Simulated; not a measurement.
# C2H3AlF2 (SMILES C=[CH][Al]([F])[F]): revPBE/def2-SVP

Aim: the electronic atomisation energy of C2H3AlF2 at revPBE/def2-SVP, from 5 runs. 

Program for the calculation: unnamed code.

68 further runs of the same task are left out: 68 set aside as unsound or not needed.

## Step 1: The system as given

C2H3AlF2: 8 atoms, total charge 0, spin state singlet. As SMILES, `C=[CH][Al]([F])[F]`. Geometry: relaxed at PBE0-D4/def2-TZVP.

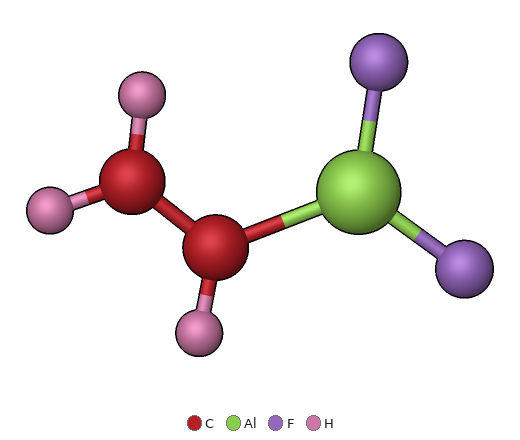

The structure, seen from a chosen angle (carbon red, aluminium green, fluorine purple, hydrogen pink).

## Step 2: The energy at revPBE/def2-SVP

Input file run.yaml:

```yaml
crystal:
  periodic: [false, false, false]
  atoms:
    - {symbol: C, position_ang: [0.445300, 0.001300, 1.323800]}
    - {symbol: C, position_ang: [-0.228200, -0.569400, 0.322600]}
    - {symbol: Al, position_ang: [-0.280600, 0.251400, -1.407900]}
    - {symbol: F, position_ang: [-1.090500, -0.401900, -2.677800]}
    - {symbol: F, position_ang: [0.509600, 1.669800, -1.660300]}
    - {symbol: H, position_ang: [0.981300, 0.938700, 1.198400]}
    - {symbol: H, position_ang: [0.494600, -0.438800, 2.317600]}
    - {symbol: H, position_ang: [-0.739400, -1.508200, 0.528100]}
basis:
  gaussian:
    orbitals: def2-SVP
hamiltonian:
  xc: {name: revPBE}
accuracy: high
output: {orbitals: {seedname: orbitals}}
```

Launch:

```sh
$ dft run run.yaml --threads 1 --pin off --max-ram 3480MiB --events-out events.jsonl --progress --plain --runs-dir runs
```

Standard output:

```text
Warning: RAYON_NUM_THREADS=1 ignored (pool sized by the plan → 1); use --threads N
Functional definition: revPBE
  name "revPBE"
  parameter kappa = 1.245
  parameter beta = 0.06672455060314922
  exchange = pbe_x(kappa = kappa, mu = beta*pi^2/3)
  correlation = pbe_c(beta = beta)
1957 factors; integrals over basis functions are off by at most 1.1e-8 eV
mean field evaluation 1: about -14134.6661 eV, gradient 6.9e1 eV
mean field evaluation 2: about -14113.9751 eV, gradient 1.2e2 eV
mean field evaluation 4: about -14144.7102 eV, gradient 1.0e1 eV
mean field evaluation 8: about -14144.9500 eV, gradient 8.1e-1 eV
mean field evaluation 16: about -14144.9519 eV, gradient 6.9e-5 eV
mean field -14144.95190680 eV, -519.8173947823 hartree, gradient 2.8e-8 eV, S^2 0.000000; 0 other end points of the search recorded, 0 dependent functions left out
reference -14144.95191168 eV, -519.8173949616 hartree; 23, 23 occupied and 66, 66 virtual orbitals, 1957 factors
Total energy: -14144.95191168 eV, -519.8173949616 hartree
```

Run time: 2.5 s. Hardware: 1 thread of AMD EPYC 9R45 (Zen 5), shared host; peak memory 0.24 GiB.

## Step 3: The Al atom, same level

Input file molecule.yaml:

```yaml
crystal:
  periodic: [false, false, false]
  atoms:
    - symbol: Al
      position_ang: [0.000000, 0.000000, 0.000000]
basis:
  gaussian:
    orbitals: def2-SVP
accuracy: high
hamiltonian:
  xc: {name: revPBE}
magnetization:
  spin_polarized: true
  initial_magnetization: 1
```

Run the same way, it converges to -242.22876 Eh (log not shown).

## Step 4: The C atom, same level

Input file molecule.yaml:

```yaml
crystal:
  periodic: [false, false, false]
  atoms:
    - symbol: C
      position_ang: [0.000000, 0.000000, 0.000000]
basis:
  gaussian:
    orbitals: def2-SVP
magnetization:
  spin_polarized: true
  initial_magnetization: 2
accuracy: high
hamiltonian:
  xc: {name: revPBE}
```

Run the same way, it converges to -37.80104 Eh (log not shown).

## Step 5: The F atom at the same level

Input file input.yaml:

```yaml
crystal:
  periodic: [false, false, false]
  atoms:
    - symbol: F
      position_ang: [0.000000, 0.000000, 0.000000]
basis:
  gaussian:
    orbitals: def2-SVP
hamiltonian:
  xc: {name: revPBE}
accuracy: high
magnetization:
  spin_polarized: true
  initial_magnetization: 1
```

Launch:

```sh
$ dft run input.yaml --threads 1 --pin off --max-ram 3480MiB --events-out events.jsonl --progress --plain --runs-dir runs
```

Standard output:

```text
Warning: RAYON_NUM_THREADS=1 ignored (pool sized by the plan → 1); use --threads N
[... 6 set-up lines as earlier in the session ...]
95 factors; integrals over basis functions are off by at most 1.3e-9 eV
mean field evaluation 1: about -2710.3113 eV, gradient 5.9e0 eV
mean field evaluation 2: about -2710.3537 eV, gradient 4.4e0 eV
mean field evaluation 4: about -2710.4101 eV, gradient 6.4e-3 eV
mean field evaluation 8: about -2710.4101 eV, gradient 2.1e-5 eV
mean field evaluation 16: about -2710.4101 eV, gradient 1.0e-1 eV
mean field evaluation 32: about -2710.4101 eV, gradient 4.0e-9 eV
mean field -2710.41011913 eV, -99.6057346962 hartree, gradient 4.0e-9 eV, S^2 0.750869; 2 other end points of the search recorded, 0 dependent functions left out
reference -2710.41011972 eV, -99.6057347177 hartree; 5, 4 occupied and 9, 10 virtual orbitals, 95 factors
Total energy: -2710.41011972 eV, -99.6057347177 hartree
```

Run time: 0.24 s. Hardware: 1 thread of AMD EPYC 9R45 (Zen 5), shared host.

## Step 6: The H atom at the same level

Input file run.yaml:

```yaml
crystal:
  periodic: [false, false, false]
  atoms:
    - {symbol: H, position_ang: [0.000000, 0.000000, 0.000000]}
basis:
  gaussian:
    orbitals: def2-SVP
magnetization:
  spin_polarized: true
  initial_magnetization: 1
hamiltonian:
  xc: {name: revPBE}
accuracy: high
```

Run the same way, it converges to -0.50319 Eh (log not shown).

## Step 7: Summary of results

Level: revPBE/def2-SVP.

```
                     quantity          value
       molecule: total energy  -519.81739 Eh
        molecule: HOMO energy       -7.26 eV
        molecule: LUMO energy       -2.01 eV
      molecule: HOMO–LUMO gap        5.25 eV
        Al atom: total energy  -242.22876 Eh
                Al atom: ⟨S²⟩          0.753
         C atom: total energy   -37.80104 Eh
                 C atom: ⟨S²⟩          2.002
         F atom: total energy   -99.60573 Eh
                 F atom: ⟨S²⟩          0.751
         H atom: total energy    -0.50319 Eh
                 H atom: ⟨S²⟩          0.750
electronic atomisation energy      34.436 eV
```

**Reading.** Taking the molecule apart into free atoms costs 34.44 eV (794 kcal/mol), before zero-point energy and without spin-orbit coupling.
